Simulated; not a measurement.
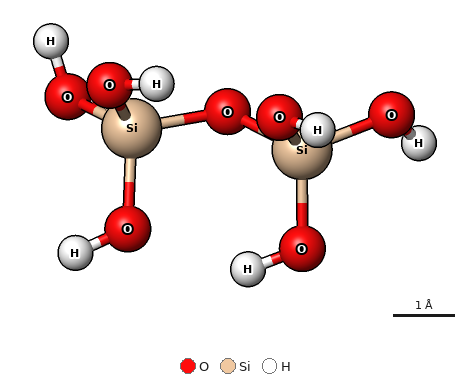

*The structure as given in the input (ball-and-stick view, seen at a tilt).*

Bond lengths as drawn: H–O 0.96 to 0.97 Å and O–Si 1.64 to 1.67 Å.

Single-point calculation, with input and output: Si₂H₆O₇

- system: Si₂H₆O₇
- method: RPA (PBE)/def2-SVP, RKS

The geometry was optimised with r2SCAN/def2-SVP.

Input file:
```yaml
crystal:
  periodic: [false, false, false]
  atoms:
    - {symbol: O, position_ang: [-1.080854, 1.041248, -1.656759]}
    - {symbol: Si, position_ang: [-0.829674, -0.489115, -1.104359]}
    - {symbol: O, position_ang: [-1.125724, -1.550364, -2.318346]}
    - {symbol: O, position_ang: [-1.787862, -0.903934, 0.193289]}
    - {symbol: O, position_ang: [0.690470, -0.596757, -0.463113]}
    - {symbol: Si, position_ang: [1.133533, 0.226491, 0.900549]}
    - {symbol: O, position_ang: [0.753361, 1.797976, 0.500547]}
    - {symbol: O, position_ang: [2.736383, 0.158356, 1.238036]}
    - {symbol: O, position_ang: [0.289231, -0.357093, 2.187729]}
    - {symbol: H, position_ang: [-0.579860, 1.691311, -1.133295]}
    - {symbol: H, position_ang: [-0.876782, -1.251402, -3.200727]}
    - {symbol: H, position_ang: [-2.736846, -0.961998, 0.030090]}
    - {symbol: H, position_ang: [0.983754, 2.477127, 1.145720]}
    - {symbol: H, position_ang: [3.017663, -0.598822, 1.764827]}
    - {symbol: H, position_ang: [-0.586783, -0.683052, 1.915811]}
basis:
  gaussian: {orbitals: def2-SVP}
hamiltonian: {xc: {name: PBE}}
correlation: {method: rpa, frozen_orbitals: {H: 0, O: 1, Si: 5}}
```

Hardware: 8 threads of AMD EPYC (Zen 5), 32 GiB of memory available, shared host.

Launched with:
```bash
dft run input.yaml --threads 8 --pin off --max-ram 17400MiB --events-out events.jsonl --progress --plain --runs-dir runs
```

Log:
```
Functional definition: PBE
  name "PBE"
  parameter kappa = 0.804
  parameter beta = 0.06672455060314922
  exchange = pbe_x(kappa = kappa, mu = beta*pi^2/3)
  correlation = pbe_c(beta = beta)
1542 factors; integrals over basis functions are off by at most 1.0e-3 eV
mean field evaluation 1: about -30125.2658 eV, gradient 1.3e2 eV
mean field evaluation 2: about -30125.2586 eV, gradient 1.3e2 eV
mean field evaluation 4: about -30153.1421 eV, gradient 1.1e1 eV
mean field evaluation 8: about -30153.3816 eV, gradient 3.2e-1 eV
mean field evaluation 16: about -30153.3772 eV, gradient 8.2e-5 eV
mean field -30153.37720399 eV, -1108.1161735534 hartree, gradient 4.6e-6 eV, S^2 0.000000; 0 other end points of the search recorded, 0 dependent functions left out
17 core orbitals not correlated: weight in the atoms' cores, before any rotation towards them, 1.000 or more for the frozen orbitals, at most 0.000 for the correlated occupied ones
reference -30072.27304474 eV, -1105.1356506753 hartree; 28, 28 occupied and 119, 119 virtual orbitals, 1542 factors
Total energy: -30131.79818008 eV, -1107.3231590515 hartree
```

Key numbers:

- outcome: converged
- total energy: −1107.323159 hartree
- SCF energy: −1108.116175 hartree
- correlation energy: −2.187508 hartree
- basis functions: 164
- SCF solution under orbital rotations: stable
- wall time: 0.84 s (CPU time 5.6 s)
- peak memory: 0.4 GiB
